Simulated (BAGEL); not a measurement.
**CH3AlBr (SMILES [CH3][Al][Br]) at UHF/6-31G(d) (density fitting with qzvpp-jkfit, spherical functions)**

What is the energy change on altering one bond length of CH3AlBr at UHF/6-31G* (density fitting with qzvpp-jkfit, spherical functions)? 

Program for the calculation: BAGEL 1.2.2.

## Step 1: Starting point

CH3AlBr: 6 atoms, total charge 0, spin state doublet. SMILES: `[CH3][Al][Br]`. The coordinates come from a PBE0-D4/def2-TZVP relaxation.

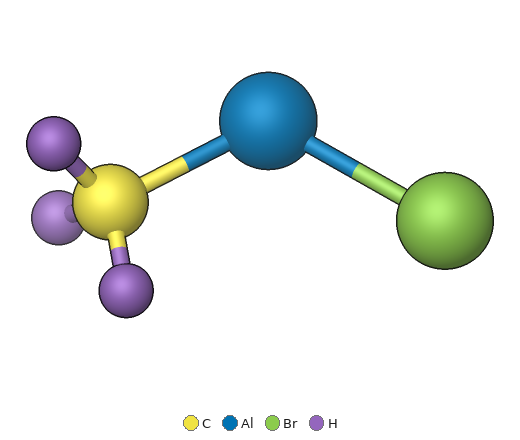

Viewed from a chosen angle; carbon yellow, aluminium blue, bromine green, hydrogen purple.

## Step 2: A single-point energy at UHF/6-31G(d) (density fitting with qzvpp-jkfit, spherical functions)

Contents of calc.json:

```json
{ "bagel" : [

{
  "title" : "molecule",
  "basis" : "6-31gs.json",
  "df_basis" : "qzvpp-jkfit",
  "angstrom" : "true",
  "geometry" : [
    { "atom" : "C", "xyz" : [      -0.392100,       0.512200,      -0.308600 ] },
    { "atom" : "Al", "xyz" : [       1.119900,      -0.742300,      -0.306600 ] },
    { "atom" : "Br", "xyz" : [       1.361500,      -2.105700,       1.514100 ] },
    { "atom" : "H", "xyz" : [      -0.031400,       1.541900,      -0.384000 ] },
    { "atom" : "H", "xyz" : [      -0.975800,       0.403700,       0.608700 ] },
    { "atom" : "H", "xyz" : [      -1.039900,       0.326200,      -1.169800 ] }
  ]
},

{
  "title" : "uhf",
  "nopen" : 1
},

{
  "title" : "print",
  "file" : "orbitals.molden",
  "orbitals" : "true"
}

]}
```

The basis set 6-31G* is read from a file made from the Basis Set Exchange's data (not shown).

The run is started by

```console
$ BAGEL_NUM_THREADS=1 BAGEL calc.json > calc.out
```

The program printed:

```text
* using 1 threads per process

  ===============================================================
  ===============================================================

  *** Geometry ***

  { "atom" : "C", "xyz" : [     -0.740962,      0.967918,     -0.583169 ] },
  { "atom" : "Al", "xyz" : [      2.116304,     -1.402744,     -0.579390 ] },
  { "atom" : "Br", "xyz" : [      2.572862,     -3.979196,      2.861234 ] },
  { "atom" : "H", "xyz" : [     -0.059337,      2.913769,     -0.725655 ] },
  { "atom" : "H", "xyz" : [     -1.843995,      0.762882,      1.150276 ] },
  { "atom" : "H", "xyz" : [     -1.965126,      0.616429,     -2.210602 ] },

  Number of auxiliary basis functions:      523

  Since a DF basis is specified, we compute 2- and 3-index integrals:
    o Being stored without compression. Storage requirement is 0.021 GB

  Number of basis functions:       70
  Number of electrons      :       57

    * METHOD: MOLECULE                             0.28

  *** Open-shell HF ***

  === Nuclear Repulsion ===
   188.2209329075

      * DIIS with orbital gradients will be used.

  === UHF iteration (6-31gs.json) ===
      0      -2853.56799388          0.02383658           0.15
      1      -2853.64861099          0.01096451           0.14
      2      -2853.66351811          0.00528160           0.15
      3      -2853.66700108          0.00099122           0.15
      4      -2853.66790561          0.00029454           0.14
      5      -2853.66802658          0.00012190           0.15
      6      -2853.66805836          0.00004339           0.15
      7      -2853.66806448          0.00002190           0.15
      8      -2853.66806655          0.00001011           0.15
      9      -2853.66806694          0.00000314           0.15
     10      -2853.66806698          0.00000123           0.15
     11      -2853.66806700          0.00000058           0.15
     12      -2853.66806700          0.00000027           0.15
     13      -2853.66806700          0.00000012           0.15
     14      -2853.66806700          0.00000007           0.14
     15      -2853.66806700          0.00000005           0.15
     16      -2853.66806700          0.00000002           0.15
     17      -2853.66806700          0.00000001           0.14
    * SCF iteration converged.

    * S^2 (UHF) is 0.7556

    * Permanent dipole moment:
           (    0.183290,    -0.648899,     0.777918) a.u.

    * METHOD: UHF                                  2.92

    * METHOD: PRINT                                0.01

  ===============================================================
```

Wall time 3.6 s (1 thread of Arm Neoverse V1, shared host); peak memory 0.12 GiB.

## Step 3: The distorted shape at the same level

Contents of input.json:

```json
{ "bagel": [

{
  "title": "molecule",
  "basis": "6-31gs.json",
  "df_basis": "qzvpp-jkfit",
  "angstrom": true,
  "geometry": [
    { "atom": "C", "xyz": [   -1.601699,    1.515799,   -0.310200 ] },
    { "atom": "Al", "xyz": [    1.119900,   -0.742300,   -0.306600 ] },
    { "atom": "Br", "xyz": [    1.361500,   -2.105700,    1.514100 ] },
    { "atom": "H", "xyz": [   -1.240999,    2.545499,   -0.385600 ] },
    { "atom": "H", "xyz": [   -2.185399,    1.407299,    0.607100 ] },
    { "atom": "H", "xyz": [   -2.249499,    1.329799,   -1.171400 ] }
  ]
},
{ "title": "uhf", "nopen": 1 },
{ "title": "print", "file": "orbitals.molden", "orbitals": true }

]}
```

The basis set 6-31G* is read from a file made from the Basis Set Exchange's data (not shown).

The run is started by

```console
$ BAGEL_NUM_THREADS=1 BAGEL input.json > input.out
```

The program printed:

```text
* using 1 threads per process

  ===============================================================
  ===============================================================

  *** Geometry ***

  { "atom" : "C", "xyz" : [     -3.026772,      2.864445,     -0.586193 ] },
  { "atom" : "Al", "xyz" : [      2.116304,     -1.402744,     -0.579390 ] },
  { "atom" : "Br", "xyz" : [      2.572862,     -3.979196,      2.861234 ] },
  { "atom" : "H", "xyz" : [     -2.345148,      4.810296,     -0.728678 ] },
  { "atom" : "H", "xyz" : [     -4.129806,      2.659410,      1.147253 ] },
  { "atom" : "H", "xyz" : [     -4.250937,      2.512956,     -2.213625 ] },

  Number of auxiliary basis functions:      523

  Since a DF basis is specified, we compute 2- and 3-index integrals:
    o Being stored without compression. Storage requirement is 0.021 GB

  Number of basis functions:       70
  Number of electrons      :       57

    * METHOD: MOLECULE                             0.28

  *** Open-shell HF ***

  === Nuclear Repulsion ===
   163.9596516451

      * DIIS with orbital gradients will be used.

  === UHF iteration (6-31gs.json) ===
      0      -2853.46241887          0.02375080           0.14
      1      -2853.57671160          0.01303914           0.15
      2      -2853.60785993          0.00559435           0.14
      3      -2853.61361582          0.00138642           0.14
      4      -2853.61544576          0.00045434           0.15
      5      -2853.61565835          0.00015794           0.14
      6      -2853.61572151          0.00004809           0.15
      7      -2853.61574374          0.00002727           0.15
      8      -2853.61576198          0.00001511           0.15
      9      -2853.61577442          0.00001075           0.15
     10      -2853.61578435          0.00000777           0.14
     11      -2853.61579151          0.00000657           0.15
     12      -2853.61580043          0.00000415           0.15
     13      -2853.61580303          0.00000128           0.15
     14      -2853.61580304          0.00000053           0.15
     15      -2853.61580304          0.00000027           0.15
     16      -2853.61580305          0.00000012           0.15
     17      -2853.61580305          0.00000006           0.14
     18      -2853.61580305          0.00000004           0.14
     19      -2853.61580305          0.00000002           0.15
     20      -2853.61580305          0.00000001           0.15
    * SCF iteration converged.

    * S^2 (UHF) is 0.8160

    * Permanent dipole moment:
           (    0.394597,    -0.704000,     0.589820) a.u.

    * METHOD: UHF                                  3.31

    * METHOD: PRINT                                0.01

  ===============================================================
```

Wall time 3.9 s (1 thread of Arm Neoverse V1, shared host); peak memory 0.12 GiB.

## Step 4: Outcome

Level: UHF/6-31G* (density fitting with qzvpp-jkfit, spherical functions).

| quantity | value |
| --- | --- |
| first shape: total energy | -2853.66807 Eh |
| first shape: dipole moment | 2.62 D |
| first shape: ⟨S²⟩ | 0.756 |
| distorted shape: total energy | -2853.61580 Eh |
| distorted shape: dipole moment | 2.54 D |
| distorted shape: ⟨S²⟩ | 0.816 |
| energy change with the C1–Al2 bond stretched from 1.965 to 3.536 Å | 1.422 eV |

What this shows: With the C1–Al2 bond stretched from 1.965 to 3.536 Å the energy rises by 1.42 eV (137 kJ/mol). The first shape isn't relaxed at this level, so the change isn't measured from a minimum.
